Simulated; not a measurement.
## How fast states decay through BaTeCO2

Wanted: the relaxed cell of BaTeCO2, its band edges and its decay constants. It is built by putting Te for part of the O in the BaCO3 structure of space group R3m, with the volume rescaled by atomic radii. The parent structure comes from the Materials Project.

Main program and level: unnamed code; PBE DFT, plane waves, PAW files, in the first sound run; inputs show where later runs differ.

The structure was built from a prototype and need not be the compound's stable phase.

### 1. The structure

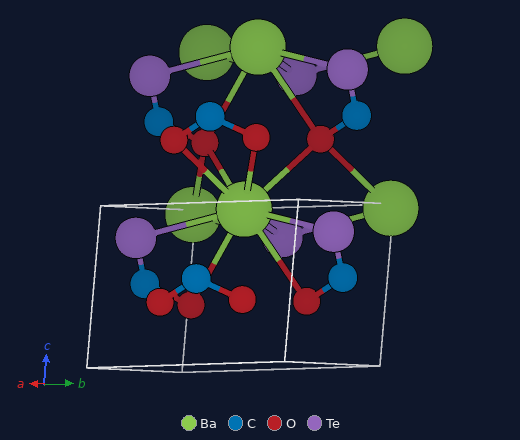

Start, viewed slightly off an axis; barium green, carbon blue, oxygen red, tellurium purple. 1×1×2 cells are drawn. This picture shows the conventional cell, with its axes. Some periodic images of atoms are drawn too.

### 2. Cell and atoms at rest

The substituted atoms don't fit the parent's cell, so cell and atoms relax together. A small smearing keeps the run stable in case the gap closes on the way.

The input, input.yaml:

```yaml
crystal:
  lattice:
    - [2.891335461, 1.6693133067, 3.226931742]
    - [-2.891335461, 1.6693133067, 3.226931742]
    - [0.0, -3.3386266135, 3.226931742]
  atoms:
    - { symbol: Ba, position: [0.02737796, 0.02737796, 0.02737796] }
    - { symbol: C, position: [0.46735411, 0.46735411, 0.46735411] }
    - { symbol: O, position: [0.18721907, 0.60302492, 0.60302492] }
    - { symbol: Te, position: [0.60302492, 0.18721907, 0.60302492] }
    - { symbol: O, position: [0.60302492, 0.60302492, 0.18721907] }
kpoints:
  mp_grid: { grid: [6, 6, 6] }
scf:
  occupations: { method: gaussian, width: 0.03 }
hamiltonian:
  xc: pbe
output:
  forces: true
  stress: true
relax:
  f_tol: 0.02
  max_steps: 60
  cell: {}
```

Started as:

```console
$ dft run input.yaml --threads 2 --pin off --max-ram 4096MiB --backend cpu --events-out ev --progress --plain --runs-dir out
```

Numbers of over 12 decimals in the logs are rounded to 6 here.

Output:

```text
Engine: dft, x86_64-unknown-linux-gnu
Pseudopotentials: kind: paw
Pseudopotential: Ba, paw, valence charge 10, recommended cutoff 420 eV (normal), Ba.paw
Pseudopotential: C, paw, valence charge 4, recommended cutoff 420 eV (normal), C.paw
Pseudopotential: O, paw, valence charge 6, recommended cutoff 420 eV (normal), O.paw
Pseudopotential: Te, paw, valence charge 16, recommended cutoff 420 eV (normal), Te.paw
Functional definition: PBE
  parameter kappa = 0.804
  parameter beta = 0.066725
  exchange = pbe_x(kappa = kappa, mu = beta*pi^2/3)
  correlation = pbe_c(beta = beta)
Crystal: 5 atoms, lattice volume = 93.450 Å³
Basis set: ecut = 420 eV, 1847 PW (Γ), exchange–correlation on 64×64×64 points (8 copies of the dense FFT grid, shifted against one another)
Bands: 26, of which v1, the nominal top of the filled ones, is band 21 counted from 1 (20 counted from 0)
Symmetry: 2 space group operations
Space group: Cm (ITA 8), of the structure as read, at distance tolerance 4.5e-5 Å
k-points: 68 of 216 (time reversal used)
Non-local potential: Ba, projectors of the file, l = 0: 3, l = 1: 2, l = 2: 2, l = 3: 2
Non-local potential: C, projectors of the file, l = 0: 2, l = 1: 2, l = 2: 1
Non-local potential: O, projectors of the file, l = 0: 2, l = 1: 2, l = 2: 1
Non-local potential: Te, projectors of the file, l = 0: 2, l = 1: 2, l = 2: 2, l = 3: 2
PAW form: soft (Blöchl's): semilocal exchange-correlation on the pseudo side does not see the compensation charge
PAW one-centre angular grid: Ba, 194 points (default); XC on 64 Gauss nodes
PAW one-centre angular grid: C, 110 points (default); XC on 64 Gauss nodes
PAW one-centre angular grid: O, 110 points (default); XC on 64 Gauss nodes
PAW one-centre angular grid: Te, 590 points (default); XC on 64 Gauss nodes
Initial density: superposition of atomic densities (neutral atoms: chi_scale 0, normalization atom), corrected by the library's trained network
Initial wavefunctions: pseudopotential atomic-orbital guess
Functional: x = pbe(κ = 0.804, μ = 0.219515), c = pbe(β = 0.066725)
SCF iter   1: F=—  HF=-14302.707931 eV  |F-HF|=—  |Δ(HF+E_count)|=         —  Δρ=7.49e-3  dr2=4.33e-2  ethr=1.77e-3  ⟨swp⟩=10.2  Hψ=10959  notcnv=0
preconditioner: auto → Resta (q_TF=auto, 2.388 Å⁻¹)  ε∞=3.8  [insulator: Δε(μ)=1.489 eV  Ē_g=12.651 eV  σ=0.030 eV  W_gap=1.00  n_scr=20 (ndim 8)  ℏωp=21.0 eV  f_vac=0.055  D(μ)=0.00/eV (n_scr^D=0)  ε∞_Penn≈3.8]
SCF iter   2: F=—  HF=-14302.712645 eV  |F-HF|=—  |Δ(HF+E_count)|=   4.71e-3  Δρ=3.83e-3  dr2=1.06e-2  ethr=1.03e-4  ⟨swp⟩=3.0  Hψ=3783  notcnv=0  defer=68
SCF iter   3: F=—  HF=-14302.715197 eV  |F-HF|=—  |Δ(HF+E_count)|=   2.55e-3  Δρ=2.03e-3  dr2=3.96e-3  ethr=2.53e-5  ⟨swp⟩=2.0  Hψ=2992  notcnv=0  defer=68
SCF iter   4: F=—  HF=-14302.714609 eV  |F-HF|=—  |Δ(HF+E_count)|=   5.87e-4  Δρ=4.72e-4  dr2=2.63e-4  ethr=9.42e-6  ⟨swp⟩=2.0  Hψ=2509  notcnv=0  defer=68
SCF iter   5: F=—  HF=-14302.714666 eV  |F-HF|=—  |Δ(HF+E_count)|=   5.70e-5  Δρ=2.07e-4  dr2=4.67e-5  ethr=6.25e-7  ⟨swp⟩=2.0  Hψ=2720  notcnv=0  defer=68
SCF iter   6: F=—  HF=-14302.714700 eV  |F-HF|=—  |Δ(HF+E_count)|=   3.37e-5  Δρ=7.24e-5  dr2=4.85e-6  ethr=1.11e-7  ⟨swp⟩=2.3  Hψ=2756  notcnv=0  defer=68
SCF iter   7: F=—  HF=-14302.714701 eV  |F-HF|=—  |Δ(HF+E_count)|=   1.32e-6  Δρ=1.51e-5  dr2=2.73e-7  ethr=1.16e-8  ⟨swp⟩=2.0  Hψ=2942  notcnv=0  defer=68
SCF iter   8: F=-14302.714702 eV  HF=-14302.714702 eV  |F-HF|=6.64e-9  |Δ(HF+E_count)|=   3.45e-7  Δρ=4.39e-6  dr2=1.59e-8  ethr=2.38e-10  ⟨swp⟩=5.0  Hψ=7350  notcnv=0
SCF 1 converged in 8 iterations: F = -14302.714702 eV  dr2 = 1.59e-8
  greatest PAW one-centre occupation: 1.004 electrons in one spin orbital (limit 2), on the Te atom at site 3 (counted from 0), in its partial waves of l = 2
relax step   1: F+E_penalty+E_count = -14302.71470177 eV  Δ(F+E_penalty+E_count) = +0.000e0 eV  max|allowed force component| = 5.375e1 eV/Å  Δτ_max = 0.0000 Å  P = +56.941 GPa  Ω = 93.450 Å³  (8 SCF iters, dr2 threshold 1.00e-7 eV, accepted)
Crystal: 5 atoms, lattice volume = 102.137 Å³
Basis set: ecut = 420 eV, 1983 PW (Γ), exchange–correlation on 64×64×64 points (8 copies of the dense FFT grid, shifted against one another)
Initial density: handed on by an earlier stage of this run
Initial wavefunctions: those handed on with the density
SCF iter   1: F=—  HF=-14315.421131 eV  |F-HF|=—  |Δ(HF+E_count)|=         —  Δρ=4.15e-2  dr2=1.66e0  ethr=3.10e-3  ⟨swp⟩=8.6  Hψ=10667  notcnv=0
preconditioner: auto → Resta (q_TF=auto, 2.353 Å⁻¹)  ε∞=3.7  [insulator: Δε(μ)=2.489 eV  Ē_g=12.356 eV  σ=0.030 eV  W_gap=1.00  n_scr=20 (ndim 8)  ℏωp=20.1 eV  f_vac=0.089  D(μ)=0.00/eV (n_scr^D=0)  ε∞_Penn≈3.7]
SCF iter   2: F=—  HF=-14315.032636 eV  |F-HF|=—  |Δ(HF+E_count)|=   3.88e-1  Δρ=1.72e-2  dr2=1.97e-1  ethr=3.10e-3  ⟨swp⟩=3.0  Hψ=3759  notcnv=0  defer=68
SCF iter   3: F=—  HF=-14314.998572 eV  |F-HF|=—  |Δ(HF+E_count)|=   3.41e-2  Δρ=7.08e-3  dr2=4.50e-2  ethr=4.69e-4  ⟨swp⟩=2.1  Hψ=3305  notcnv=0  defer=68
SCF iter   4: F=—  HF=-14314.992881 eV  |F-HF|=—  |Δ(HF+E_count)|=   5.69e-3  Δρ=2.57e-3  dr2=6.47e-3  ethr=1.07e-4  ⟨swp⟩=3.0  Hψ=3237  notcnv=0  defer=68
SCF iter   5: F=—  HF=-14314.992832 eV  |F-HF|=—  |Δ(HF+E_count)|=   4.94e-5  Δρ=7.59e-4  dr2=7.45e-4  ethr=1.54e-5  ⟨swp⟩=2.0  Hψ=2870  notcnv=0  defer=68
SCF iter   6: F=—  HF=-14314.993283 eV  |F-HF|=—  |Δ(HF+E_count)|=   4.51e-4  Δρ=1.82e-4  dr2=3.62e-5  ethr=1.77e-6  ⟨swp⟩=2.0  Hψ=3071  notcnv=0  defer=68
SCF iter   7: F=—  HF=-14314.993262 eV  |F-HF|=—  |Δ(HF+E_count)|=   2.10e-5  Δρ=5.26e-5  dr2=3.16e-6  ethr=8.62e-8  ⟨swp⟩=2.0  Hψ=3193  notcnv=0  defer=68
SCF iter   8: F=-14314.993268 eV  HF=-14314.993268 eV  |F-HF|=3.10e-7  |Δ(HF+E_count)|=   5.80e-6  Δρ=1.22e-5  dr2=1.61e-7  ethr=1.19e-9  ⟨swp⟩=5.9  Hψ=8149  notcnv=0
SCF 2 converged in 8 iterations: F = -14314.993268 eV  dr2 = 1.61e-7
  greatest PAW one-centre occupation: 0.998 electrons in one spin orbital (limit 2), on the Te atom at site 3 (counted from 0), in its partial waves of l = 2
relax step   2: F+E_penalty+E_count = -14314.99326805 eV  Δ(F+E_penalty+E_count) = -1.228e1 eV  max|allowed force component| = 1.090e1 eV/Å  Δτ_max = 0.1959 Å  P = +11.855 GPa  Ω = 102.137 Å³  energy of the carried Pulay correction = -1.773e-2 eV  (8 SCF iters, dr2 threshold 5.00e-7 eV, accepted)
Crystal: 5 atoms, lattice volume = 111.050 Å³
Basis set: ecut = 420 eV, 2165 PW (Γ), exchange–correlation on 64×64×64 points (8 copies of the dense FFT grid, shifted against one another)
iter 1 solved again at ethr=6.97e-4 eV; its pass at ethr=3.10e-3 eV (dr2=2.93e-1 eV) is discarded
[...]
relax step  33: F+E_penalty+E_count = -14317.81933282 eV  Δ(F+E_penalty+E_count) = +3.521e-4 eV  max|allowed force component| = 4.080e-2 eV/Å  Δτ_max = 0.0079 Å  P = +0.021 GPa  Ω = 128.888 Å³  energy of the carried Pulay correction = -2.488e-3 eV  (5 SCF iters, dr2 threshold 1.96e-7 eV, accepted)
relax step  34: F+E_penalty+E_count = -14317.81799107 eV  Δ(F+E_penalty+E_count) = +1.342e-3 eV  max|allowed force component| = 1.178e-1 eV/Å  Δτ_max = 0.0145 Å  P = -0.041 GPa  Ω = 128.912 Å³  energy of the carried Pulay correction = -2.680e-3 eV  (6 SCF iters, dr2 threshold 1.04e-7 eV, rejected (line search))
relax step  35: F+E_penalty+E_count = -14317.81953251 eV  Δ(F+E_penalty+E_count) = -1.997e-4 eV  max|allowed force component| = 2.926e-2 eV/Å  Δτ_max = 0.0091 Å  P = +0.014 GPa  Ω = 128.739 Å³  energy of the carried Pulay correction = -2.292e-3 eV  (9 SCF iters, accepted)
relax step  36: F+E_penalty+E_count = -14317.81946412 eV  Δ(F+E_penalty+E_count) = +6.839e-5 eV  max|allowed force component| = 8.982e-3 eV/Å  Δτ_max = 0.0081 Å  P = +0.006 GPa  Ω = 128.876 Å³  energy of the carried Pulay correction = -2.497e-3 eV  (6 SCF iters, dr2 threshold 5.35e-8 eV, accepted)
relax step  37: F+E_penalty+E_count = -14317.82413801 eV  Δ(F+E_penalty+E_count) = -4.674e-3 eV  max|allowed force component| = 8.145e-3 eV/Å  Δτ_max = 0.0000 Å  P = +0.034 GPa  Ω = 128.876 Å³  stress off target by 1.43e-1 GPa  SCF on the basis re-selected at this cell (its energy is not comparable with the rows above)  (7 SCF iters)
relax step  38: F+E_penalty+E_count = -14317.82441841 eV  Δ(F+E_penalty+E_count) = -2.804e-4 eV  max|allowed force component| = 3.093e-2 eV/Å  Δτ_max = 0.0146 Å  P = +0.050 GPa  Ω = 129.116 Å³  energy of the carried Pulay correction = -4.242e-4 eV  (7 SCF iters, dr2 threshold 5.09e-8 eV, accepted)
relax step  39: F+E_penalty+E_count = -14317.82463878 eV  Δ(F+E_penalty+E_count) = -2.204e-4 eV  max|allowed force component| = 2.327e-2 eV/Å  Δτ_max = 0.0075 Å  P = +0.054 GPa  Ω = 129.152 Å³  energy of the carried Pulay correction = -4.248e-4 eV  (6 SCF iters, dr2 threshold 5.98e-8 eV, accepted)
relax step  40: F+E_penalty+E_count = -14317.82442978 eV  Δ(F+E_penalty+E_count) = +2.090e-4 eV  max|allowed force component| = 3.131e-2 eV/Å  Δτ_max = 0.0076 Å  P = -0.001 GPa  Ω = 129.417 Å³  energy of the carried Pulay correction = -7.690e-4 eV  (6 SCF iters, dr2 threshold 4.62e-8 eV, accepted)
relax step  41: F+E_penalty+E_count = -14317.82444963 eV  Δ(F+E_penalty+E_count) = -1.985e-5 eV  max|allowed force component| = 1.984e-2 eV/Å  Δτ_max = 0.0114 Å  P = -0.001 GPa  Ω = 129.482 Å³  energy of the carried Pulay correction = -8.808e-4 eV  (7 SCF iters, dr2 threshold 6.13e-8 eV, accepted)
relax step  42: F+E_penalty+E_count = -14317.82461643 eV  Δ(F+E_penalty+E_count) = -1.668e-4 eV  max|allowed force component| = 3.097e-2 eV/Å  Δτ_max = 0.0122 Å  P = +0.023 GPa  Ω = 129.321 Å³  energy of the carried Pulay correction = -6.420e-4 eV  (9 SCF iters, rejected (line search))
relax step  43: F+E_penalty+E_count = -14317.82459263 eV  Δ(F+E_penalty+E_count) = -1.430e-4 eV  max|allowed force component| = 8.862e-3 eV/Å  Δτ_max = 0.0065 Å  P = -0.000 GPa  Ω = 129.423 Å³  energy of the carried Pulay correction = -7.760e-4 eV  (9 SCF iters, accepted)
iter 1 solved again at ethr=1.22e-6 eV; its pass at ethr=3.10e-3 eV (dr2=5.14e-4 eV) is discarded
SCF iter   1: F=—  HF=-14317.825274 eV  |F-HF|=—  |Δ(HF+E_count)|=         —  Δρ=1.34e-4  dr2=1.57e-6  ethr=1.22e-6  ⟨swp⟩=3.0  Hψ=14600  notcnv=0
eigensolver tolerance schedule: the retry pair's looser diagonalisation over-reported the residual by 327.05 of it (diagonalisation noise at 0.15 of the residual, at the tolerance the schedule requests for it); recorded, not acted on — ethr = c·dr2/N_el stays at c = 1.0e-1
preconditioner: auto → Resta (q_TF=auto, 2.262 Å⁻¹)  ε∞=3.5  [insulator: Δε(μ)=2.349 eV  Ē_g=10.474 eV  σ=0.030 eV  W_gap=1.00  n_scr=24 (ndim 8)  ℏωp=16.6 eV  f_vac=0.143  D(μ)=0.00/eV (n_scr^D=0)  ε∞_Penn≈3.5]
SCF iter   2: F=—  HF=-14317.825786 eV  |F-HF|=—  |Δ(HF+E_count)|=   5.12e-4  Δρ=6.75e-5  dr2=4.03e-7  ethr=3.73e-9  ⟨swp⟩=2.4  Hψ=3230  notcnv=0
SCF iter   3: F=—  HF=-14317.825960 eV  |F-HF|=—  |Δ(HF+E_count)|=   1.74e-4  Δρ=1.35e-5  dr2=9.36e-8  ethr=9.60e-10  ⟨swp⟩=2.0  Hψ=2788  notcnv=0
SCF iter   4: F=—  HF=-14317.825963 eV  |F-HF|=—  |Δ(HF+E_count)|=   3.01e-6  Δρ=1.55e-6  dr2=1.37e-9  ethr=2.23e-10  ⟨swp⟩=2.0  Hψ=2772  notcnv=0
SCF iter   5: F=—  HF=-14317.825963 eV  |F-HF|=—  |Δ(HF+E_count)|=   5.89e-9  Δρ=6.42e-7  dr2=2.93e-10  ethr=3.26e-12  ⟨swp⟩=2.0  Hψ=3196  notcnv=0
SCF iter   6: F=—  HF=-14317.825963 eV  |F-HF|=—  |Δ(HF+E_count)|=  9.37e-10  Δρ=1.77e-7  dr2=5.70e-11  ethr=1.00e-12  ⟨swp⟩=2.0  Hψ=2324  notcnv=0
SCF iter   7: F=-14317.825963 eV  HF=-14317.825963 eV  |F-HF|=7.28e-12  |Δ(HF+E_count)|=  1.24e-10  Δρ=6.39e-8  dr2=1.00e-11  ethr=1.00e-12  ⟨swp⟩=5.0  Hψ=6665  notcnv=0
SCF 44 converged in 7 iterations: F = -14317.825963 eV  dr2 = 1.00e-11
relax step  44: F+E_penalty+E_count = -14317.82596327 eV  Δ(F+E_penalty+E_count) = -1.371e-3 eV  max|allowed force component| = 8.406e-3 eV/Å  Δτ_max = 0.0000 Å  P = +0.006 GPa  Ω = 129.423 Å³  stress off target by 4.54e-2 GPa  SCF on the basis re-selected at this cell (its energy is not comparable with the rows above)  (7 SCF iters)
basis re-selected at this cell: Δ(F+E_penalty+E_count) = -1.371e-3 eV, ΔP = +0.007 GPa vs the last step (what re-selecting the basis moved, of the pressure what is left beyond the Pulay correction that the steps carried, after the strain that the cell walked since its last selection, with what the two solves' SCF thresholds leave and, on support functions, any second-order correction that the steps lacked; it is no m [...]
SCF converged after 7 iterations
Free energy (F): -14317.825963 eV
Harris-Foulkes:  -14317.825963 eV  (|F-HF|=7.28e-12)
Internal energy: -14317.825963 eV  (E = F + TS)
E sigma→0 (E₀):  -14317.825963 eV
Fermi energy:    5.724350 eV
--- Per-component energies (eV) ---
  E_band       = -460.388586
  E_kinetic    = 787.249849
  E_local      = -3259.987884  (includes V_loc(G=0)·N_el)
  E_nonlocal   = -129.588526
  E_hartree    = 1561.104671
  E_xc         = -486.382188
  E_vxc        = -485.211784  (∫ρ·V_xc dr)
  E_paw        = -10304.248402  (= ΣΔE_a)
  E_vpaw       = -495.064389  (= ΣTr[D̂ρ^β])
  E_aug_tail   = 0.004722  (compensation charges beyond the density's cutoff)
  E_ewald      = -2485.978205
  E_smearing   = -0.000000  (= −TS)
  E_closure    = -0.000000  (closes the sum)
  Σ components = -14317.825963   (vs F -14317.825963, Δ=0.00e0)
--- Forces (eV/Å), atoms counted from 1 ---
  atom   1  Ba    -0.00594888     0.00343459     0.00268121
  atom   2  C      0.00840690    -0.00485372    -0.00708429
  atom   3  O     -0.00187536     0.00021007     0.00097913
  atom   4  Te     0.00053899    -0.00031118     0.00244419
  atom   5  O     -0.00111960     0.00151908     0.00097913
  max |Σ_I F_I| component: 2.03e-6 eV/Å
--- Stress (GPa, compression-positive) ---
        0.014755       0.001516      -0.036849
        0.001516       0.016505       0.021275
       -0.036849       0.021275      -0.012008
  P = ⅓ Tr σ = 0.0064 GPa (0.064 kbar)
--- Relaxed structure (40 steps of the walk, 37 accepted, 4 SCFs on fresh bases) ---
  F+E_penalty+E_count = -14317.82596327 eV   max|allowed force component| = 8.406e-3 eV/Å   (the final SCF, on the basis selected at the relaxed cell)
  cell:  # Å, volume = 129.4233 Å³
    - [3.050096, 1.639039, 3.483234]
    - [-3.730679, 2.153909, 3.826692]
    - [0.105599, -3.460980, 3.483234]
  atoms:
    - { symbol: Ba, position: [0.057327, -0.139143, 0.057327] }
    - { symbol: C, position: [0.441216, 0.549117, 0.441216] }
    - { symbol: O, position: [0.200923, 0.645479, 0.580584] }
    - { symbol: Te, position: [0.607950, 0.187069, 0.607950] }
    - { symbol: O, position: [0.580584, 0.645479, 0.200923] }
```

Run time: 2.5 min. Hardware: 2 threads of AMD EPYC 9R45, shared host; peak memory 0.56 GiB.

Relaxation path (22 of 44):

| step | energy less that of the first step (eV) | largest force component (eV/Å) | pressure (GPa) | volume (Å³) |
| --- | --- | --- | --- | --- |
| 1 | 0.0000 | 53.7474 | 56.94 | 93.45 |
| 3 | -13.7004 | 6.0366 | 4.11 | 111.05 |
| 5 | -14.6562 | 1.0531 | 0.52 | 116.71 |
| 7 | -14.7954 | 0.3309 | -0.01 | 117.99 |
| 9 | -14.7993 | 0.0732 | 0.18 | 118.11 |
| 11 | -14.8003 | 0.0198 | -0.07 | 118.67 |
| 13 | -14.8007 | 0.0145 | 0.01 | 118.49 |
| 15 | -15.0535 | 0.2877 | 1.26 | 122.28 |
| 17 | -15.0657 | 0.2330 | -0.08 | 127.70 |
| 19 | -15.0724 | 0.0903 | 0.10 | 126.74 |
| 21 | -15.0722 | 0.0803 | -0.02 | 127.11 |
| 24 | -15.0716 | 0.0343 | -0.04 | 127.56 |
| 26 | -15.0721 | 0.1154 | 0.04 | 127.12 |
| 28* | -15.1017 | 0.0072 | 0.11 | 127.42 |
| 30 | -15.1041 | 0.2016 | -0.12 | 128.47 |
| 32 | -15.1050 | 0.0560 | 0.06 | 128.62 |
| 34 | -15.1033 | 0.1178 | -0.04 | 128.91 |
| 36 | -15.1048 | 0.0090 | 0.01 | 128.88 |
| 38 | -15.1097 | 0.0309 | 0.05 | 129.12 |
| 40 | -15.1097 | 0.0313 | 0.00 | 129.42 |
| 42 | -15.1099 | 0.0310 | 0.02 | 129.32 |
| 44* | -15.1113 | 0.0084 | 0.01 | 129.42 |

Relaxation steps marked * repeat the geometry before them on a plane-wave basis chosen anew for their cell, so energy and pressure can jump there. Other such steps can lie between the rows shown. Relaxation steps 26, 34, 42 were tried and not accepted.

The run keeps the 2 symmetry operations that it works with, so distortions that break them were not tested.

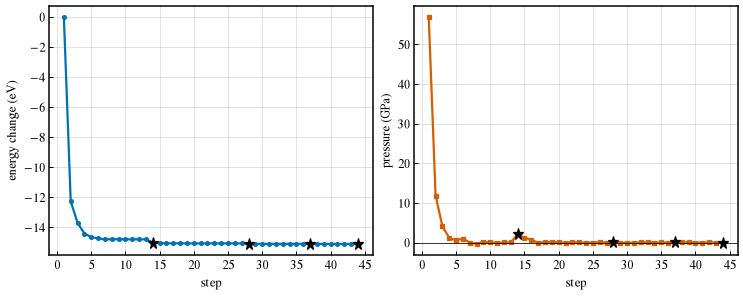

Energy and pressure along the relaxation. Stars mark steps on a basis chosen anew.

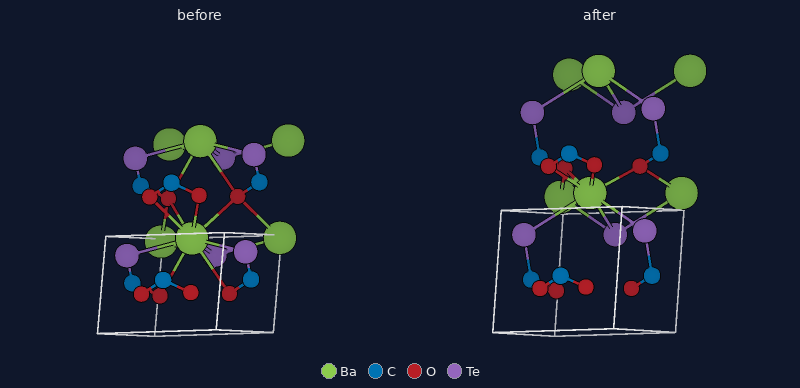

The structure before and after the relaxation, drawn at the same scale.

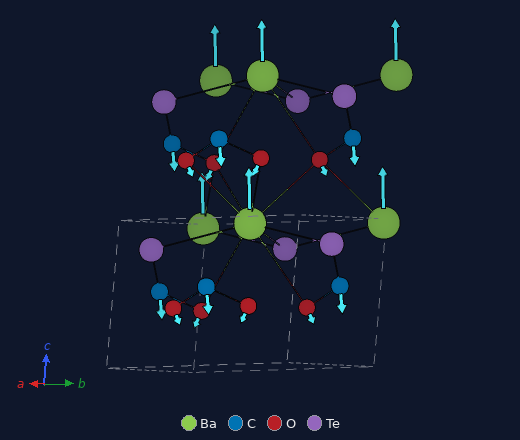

Displacements in the relaxation, exaggerated, measured against the changing cell; the longest in the cell stands for 0.93 Å. 1×1×2 conventional cells are drawn. Some periodic images of atoms are drawn too.

| cell as run | before | after | change |
| --- | --- | --- | --- |
| a (Å) | 4.643 | 4.911 | +5.8 % |
| b (Å) | 4.643 | 5.762 | +24.1 % |
| c (Å) | 4.643 | 4.911 | +5.8 % |
| α (°) | 77.03 | 78.83 | +2.3 % |
| β (°) | 77.03 | 73.67 | -4.4 % |
| γ (°) | 77.03 | 78.83 | +2.3 % |
| volume (Å³/atom) | 18.69 | 25.88 | +38.5 % |

The atoms that moved most (Å, as changes of fractional coordinates times the final cell):

| atom | dx | dy | dz | length |
| --- | --- | --- | --- | --- |
| Ba1 | 0.716 | -0.413 | -0.429 | 0.931 |
| C2 | -0.388 | 0.224 | 0.131 | 0.466 |
| O5 | -0.225 | 0.007 | 0.132 | 0.261 |
| O3 | -0.119 | 0.192 | 0.132 | 0.261 |
| Te4 | 0.016 | -0.009 | 0.034 | 0.039 |

Final coordinates:

```cif
data_structure
_symmetry_space_group_name_H-M 'P 1'
_symmetry_Int_Tables_number 1
_cell_length_a 4.9115
_cell_length_b 5.7620
_cell_length_c 4.9115
_cell_angle_alpha 78.833
_cell_angle_beta 73.670
_cell_angle_gamma 78.833
_cell_volume 129.42
loop_
_atom_site_label
_atom_site_type_symbol
_atom_site_fract_x
_atom_site_fract_y
_atom_site_fract_z
_atom_site_occupancy
Ba1 Ba 0.05733 0.86086 0.05733 1
C2 C 0.44122 0.54912 0.44122 1
O3 O 0.20092 0.64548 0.58058 1
Te4 Te 0.60795 0.18707 0.60795 1
O5 O 0.58058 0.64548 0.20092 1
```

This step gave:

```yaml
free_energy: -14317.8260 eV
fermi_energy: 5.724 eV
pressure: 0.006417 GPa
```

The largest force component on a free atom ends at 0.0084 eV/Å.

(Continued in part 2 of 4.)

[Logs are printed without paths, hosts, clocks, repeated set-up lines and the standing remarks that a program may print on its own settings, such as how far it seeks lower states.]

[Hosts, paths, dates, database ids (printed as entryN), source tags and the programs' standing remarks are cut or masked in the printed files.]
